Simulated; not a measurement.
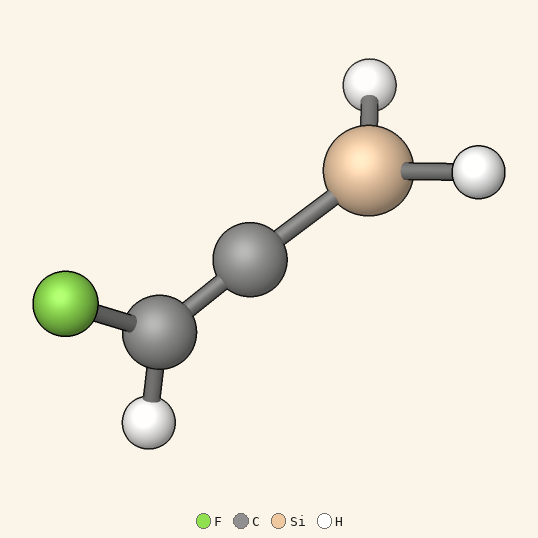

A ball-and-stick model of a molecule.

Computed geometry: PBE0-D4/def2-TZVP optimisation. No frequency run is at hand to confirm it as a minimum.

Which formula does it have?

C₂H₃FSi, 7 atoms: 2 carbon, 3 hydrogen, 1 fluorine and 1 silicon.

How many sets of symmetry-equivalent atoms are there?

6: 1 F, 1 C, 1 C, 1 Si, 2 H, 1 H.

How many bonds of each kind are drawn?

2 Si–H, 1 C–F, 1 C–C, 1 C–Si, 1 C–H. Sticks follow a distance rule.

The parts below concern this one geometry. Atoms keep their numbers from picture to picture.

## Electronic properties

No frequency run is at hand to confirm it as a minimum. Properties computed with RKS PBE0-D4/def2-TZVPP.

Estimate the HOMO–LUMO gap.

5.24 eV.

Estimate the HOMO energy (Kohn–Sham orbital).

−6.91 eV.

Give the dispersion correction at this level.

−10.0 kJ/mol.

## Dipole moment

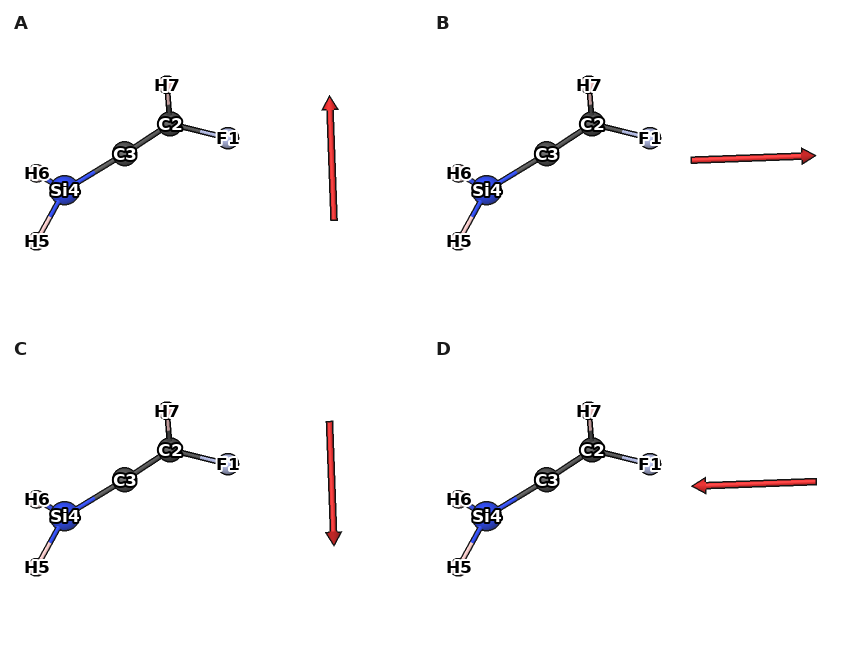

The same molecule four times, each with an arrow. No frequency run is at hand to confirm it as a minimum. Method: RKS PBE0-D4/def2-TZVP.

Which arrow points along the dipole moment, from the negative to the positive end?

D. The dipole moment is 2.08 D; it points from the side of F1 to the side of H5, H6 (the outermost atoms at the two ends).

## Charges

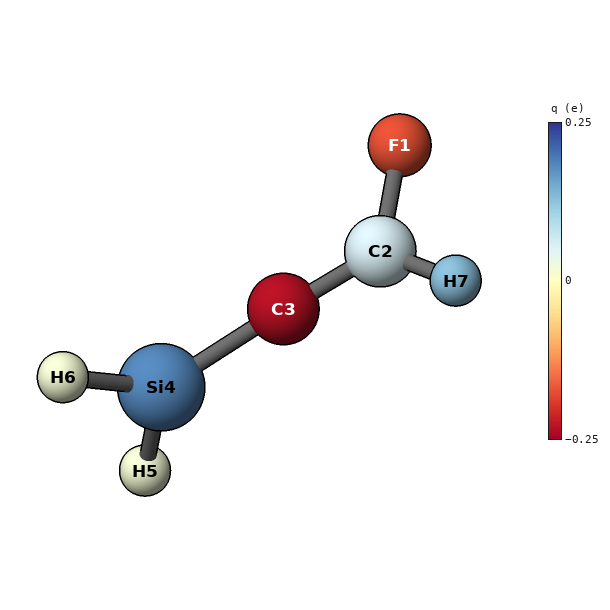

Atoms are coloured by their Mulliken charges. No frequency run is at hand to confirm it as a minimum. Properties computed with RKS PBE0-D4/def2-TZVP.

Which atom carries the highest charge (most positive or least negative)?

Si4 (0.18 e).

And the lowest?

C3 (−0.23 e).

Give the Mulliken charges atom by atom.

```json
{"atom": "F1", "value (e)": "−0.17"}
{"atom": "C2", "value (e)": "0.05"}
{"atom": "C3", "value (e)": "−0.23"}
{"atom": "Si4", "value (e)": "0.18"}
{"atom": "H5", "value (e)": "0.02"}
{"atom": "H6", "value (e)": "0.02"}
{"atom": "H7", "value (e)": "0.13"}
```

Mulliken values depend strongly on the basis set and can even reverse the polarity of a bond.

Wall times with 7 atoms in the input: PBE0-D4/def2-TZVPP, 2.3 s; PBE0-D4/def2-TZVP, 18 s. They ran on 2 threads of Arm Neoverse V1. Launch command: `dft run in.yaml --threads 2 --pin off --events-out ev --progress --plain --max-ram 4352MiB`. This isn't a like-for-like benchmark. The hosts were shared, and the program was a development build.
